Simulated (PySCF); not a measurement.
System: C4H7BrOSi (SMILES [CH2+][C]1[SiH2]OC[C@H]1Br) (charge +1, doublet).

The calculation's input:

```
{"job": {"kind": "epr", "basis": "pcH-1"}, "charge": 1, "multiplicity": 2}
C      1.827002    -1.016150    -0.030809
C      0.674398    -0.400968    -0.011521
Si    -1.014802    -1.129868     0.811020
O     -1.822614     0.183395     0.345957
C     -1.230678     1.080099    -0.559208
C      0.289772     0.975041    -0.445106
Br     0.994929     2.192908     0.964943
H      1.941333    -2.062322     0.206250
H      2.761225    -0.508642    -0.254715
H     -1.177219    -2.316603    -0.028665
H     -0.911216    -1.172819     2.253532
H     -1.597510     2.083776    -0.331148
H     -1.535131     0.820016    -1.578865
H      0.799832     1.271663    -1.363832
```

Run with:

```sh
OMP_NUM_THREADS=1 python probes_run.py task.json out
```

Geometry: GFN2-xTB.

The calculation used PySCF 2.14.0, density-fitted response routines, UKS B3LYP, def2-TZVP-core on Br, pcH-1 on C H O Si, non-relativistic, mean-field spin-orbit, GIAO.

> What will maps of the electron density, electron localisation function and spin density show?

C–C (1.31 Å): ρ at the midpoint is about 2.5 e/Å³; the ELF peaks at about 0.95 between the atoms: a multiple bond.
Si–O (1.61 Å): the density is about 1.2 e/Å³ at the midpoint; the ELF peaks at about 0.85 between the atoms (a short, strongly polar bond).
C–Si (2.02 Å): ρ is about 0.73 e/Å³ halfway; the ELF peaks at about 0.95 between the atoms; a covalent bond.
C–H (1.08 Å): ρ is about 2.1 e/Å³ halfway; the ELF climbs to about 1 towards the hydrogen, as it does in any bond to H (a covalent bond by its length).
The unpaired spin (1 electron) lies mostly on Br7 (about 0.3), C2 (about 0.2) and C1 (about 0.2), in electrons by Hirshfeld's partition.

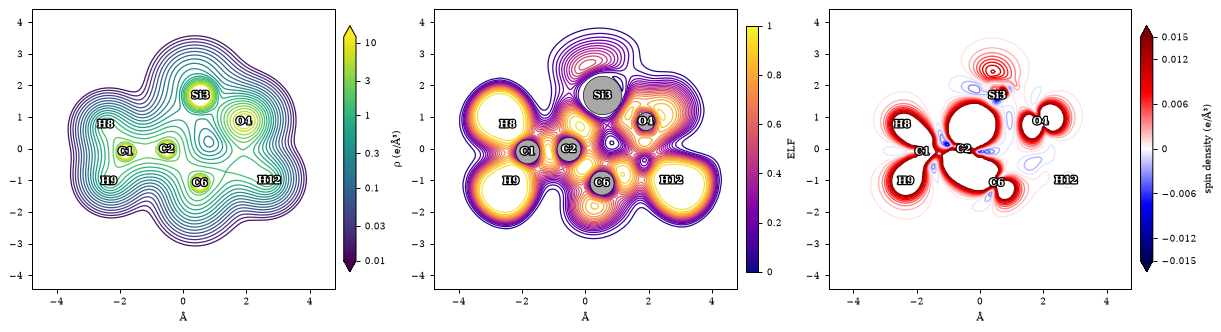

Computed electron density, electron localisation function and spin density on the plane of atoms C1, C2 and C6, in this order. Grey discs cover the atomic cores in the ELF map. 

Cost: the PySCF run behind this (14 atoms in its input) took 2.5 min of wall time on one thread of AMD EPYC 9B14, with a peak memory of 1.4 GiB. The host was shared, so the time is rough.
